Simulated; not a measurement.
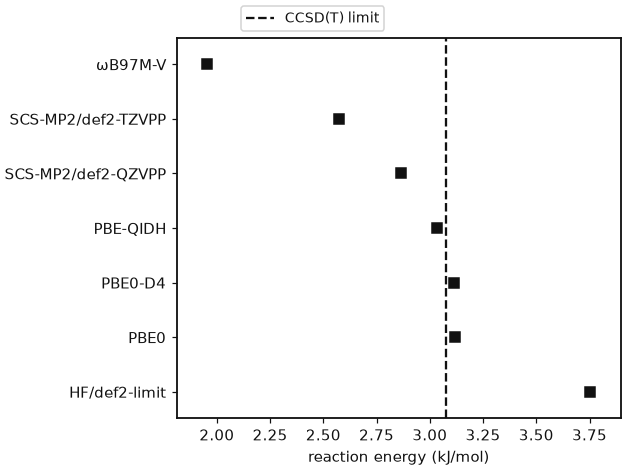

Electronic reaction energy of CH₃ClGeS (C[S][Ge][Cl]) [singlet] + C₂H₆FGeN (C[N](C)[Ge][F]) [singlet] → C₂H₆ClGeN (C[N](C)[Ge][Cl]) [singlet] + CH₃FGeS (C[S][Ge][F]) [singlet] (SMILES in brackets) at several levels (functionals in def2-TZVPP unless a basis is named), isolated molecules at PBE0-D4 triple-zeta geometries, minima by their frequencies, no zero-point or thermal terms. The line is frozen-core CCSD(T) at the basis limit (MP2 extrapolated from triple and quadruple zeta, plus CCSD(T) less MP2 in a smaller set). PBE-QIDH holds a correlation term that converges slowly with the basis, so part of the distance to the limit is basis error. No dispersion term is added to PBE-QIDH and PBE0. The distance of SCS-MP2/def2-TZVPP and SCS-MP2/def2-QZVPP to the limit includes basis error.

**What range do the values span, the line included?**

From 2.0 kJ/mol (ωB97M-V) to 3.8 kJ/mol (HF/def2-limit).

**What do zero-point energy and temperature add?**

Zero-point change 0.4 kJ/mol; at 298.15 K and 1 bar the CCSD(T) limit plus thermal terms gives an enthalpy of reaction of 3.3 and a free energy of 5.6 kJ/mol (harmonic PBE0-D4 modes, ideal gas).

Note: no scalar relativity up to krypton; outer-core shells are correlated without core-valence functions, which makes the correlated values less sure; one conformer of each flexible molecule.
